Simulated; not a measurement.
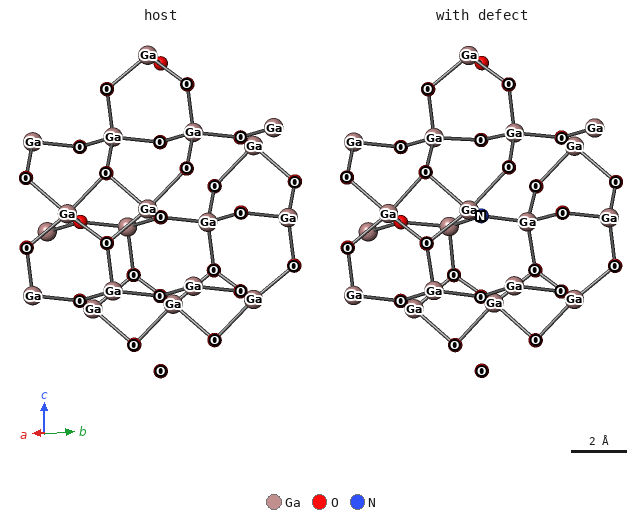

Left: perfect Ga$_{2}$O$_{3}$. Right: the same region with one point defect, after relaxing the atoms in a supercell of 120 sites. The picture is a ball-and-stick view of the atoms within 6.0 Å of one point, in a slice 4.2 Å thick across the line of sight, seen along [110].

The calculation used an electronic-structure code, DFT, HSE06, PAW, plane waves. (plane-wave cutoff 420 eV; k-point mesh 1 × 1 × 1; mesh shifted by (0.25, 0.25, 0.25); no spin polarisation) Fermi-Dirac smearing of 0.01 eV. A uniform background neutralises the charged cell. The axes drawn are those of the host's conventional cell.

### What kind of defect was made?

An oxygen atom is replaced by nitrogen.

The charge state of the cell is −1.

### How does the lattice respond?

In the host the O atom has 3 Ga at 1.84 to 1.94 Å; the N atom ends with 3 Ga at 1.81 to 1.85 Å. Of the host's atoms, an oxygen atom moves furthest from its site, by 0.08 Å. The N atom itself moves 0.07 Å from where it was put.

Limits of the set-up: the cell is charged, on a uniform background, and energies carry no finite-size correction.

The HSE06 relaxation behind this (120 atoms in its input) needed 2.1 min of wall time on one NVIDIA GB300 GPU, with 8 threads of Arm Neoverse V2. The command was `dft run in.yaml --threads 8 --pin off --max-ram 118750MiB --runs-dir r --events-out ev --progress --plain --backend cuda --devices 0,`. The machine was shared, so the time is rough. The program was a development build.
